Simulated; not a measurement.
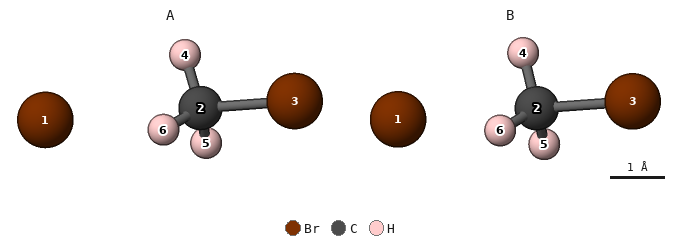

Two geometries of CH$_{3}$Br$_{2}$ (charge −1) (started from a transition state, displaced along its imaginary mode), drawn at one scale. One is the start of a relaxation, the other its converged end. A ball-and-stick model, seen at a tilt.

The calculation used RKS PBE0-D4/def2-TZVPD. (force threshold 0.005 eV/Å; at most 200 steps)

**Which of the two is the end point?**

Structure A is the relaxed one. The energy falls by 10.6 kJ/mol in 5 geometry steps. Largest force component: 0.78 eV/Å at the start, 0.0025 eV/Å at the end. The largest move after the best rigid fit is that of Br1, 0.27 Å. By element the largest moves are Br 0.27 Å, C 0.08 Å, H 0.06 Å. Some distances before and after: Br1–C2 2.911 → 3.259 Å, C2–Br3 2.015 → 1.977 Å, C2–H4 1.108 → 1.083 Å. Bond angles that change, for instance: Br3–C2–H4 105.3° → 107.7°.

Limits of the set-up: the start holds two separate molecules, 2.8 Å apart at their closest, whose relative position is a soft coordinate.

Time and hardware: the PBE0-D4/def2-TZVPD run behind this (6 atoms in its input) took 22 s on 4 threads of Arm Neoverse V1. Command: `dft run in.yaml --threads 4 --pin off --events-out ev --progress --plain --max-ram 9574MiB`. The host was shared with other jobs. The program was a development build.
